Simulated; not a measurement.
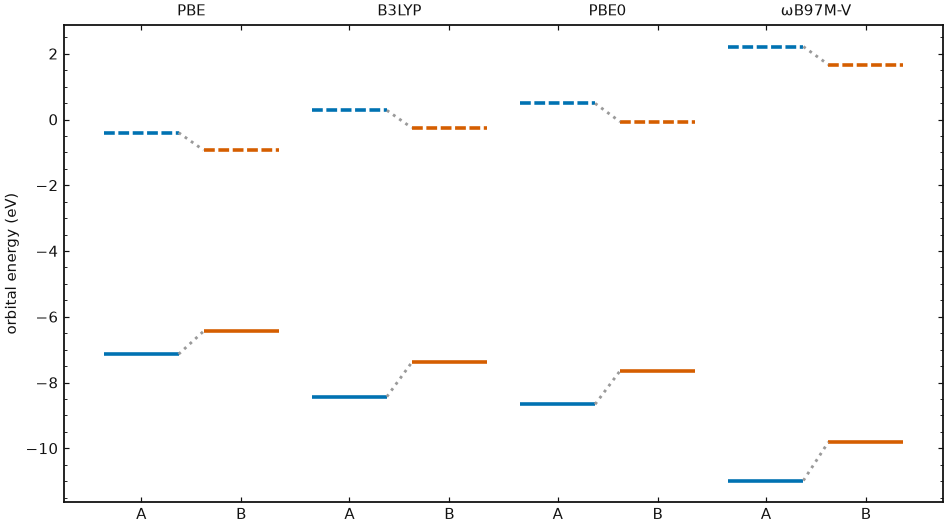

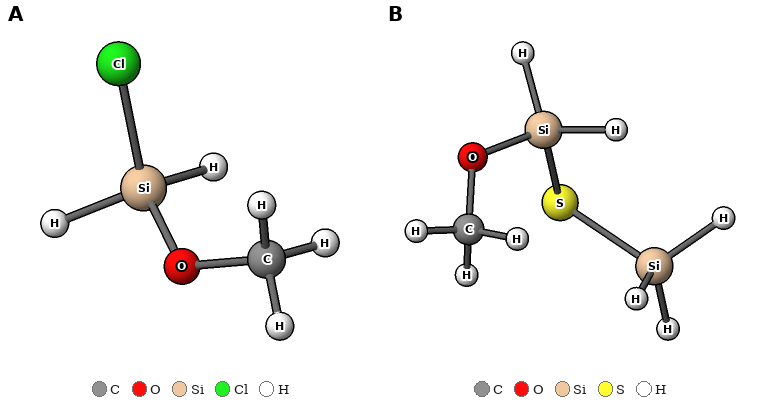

One change: A, CH₅ClOSi (SMILES CO[SiH2]Cl), becomes B, CH₈OSSi₂ (SMILES CO[SiH2]S[SiH3]). Cl on Si is replaced by SiH₃S (bound through S). HOMO (solid) and LUMO (dashed) computed in def2-TZVPP at PBE0-D4/def2-TZVP geometries, both minima by their frequencies, gas phase. Empty levels above zero depend strongly on the basis.

What does the change do to HOMO and LUMO?

Answer. PBE: the HOMO rises by 0.70 eV, the LUMO falls by 0.53 eV, and the separation goes from 6.74 to 5.51 eV. B3LYP: the HOMO rises by 1.05 eV, the LUMO falls by 0.53 eV, and the separation goes from 8.71 to 7.13 eV. PBE0: the HOMO rises by 1.02 eV, the LUMO falls by 0.56 eV, and the separation goes from 9.15 to 7.57 eV. ωB97M-V: the HOMO rises by 1.17 eV, the LUMO falls by 0.55 eV, and the separation goes from 13.20 to 11.48 eV.

Do the functionals agree on the effect?

Answer. They agree on the direction for both levels; the HOMO shift lies between 0.70 and 1.17 eV and the LUMO shift between −0.56 and −0.53 eV, while the separations themselves differ by up to 6.5 eV between functionals.

Note: one conformer of each flexible molecule.
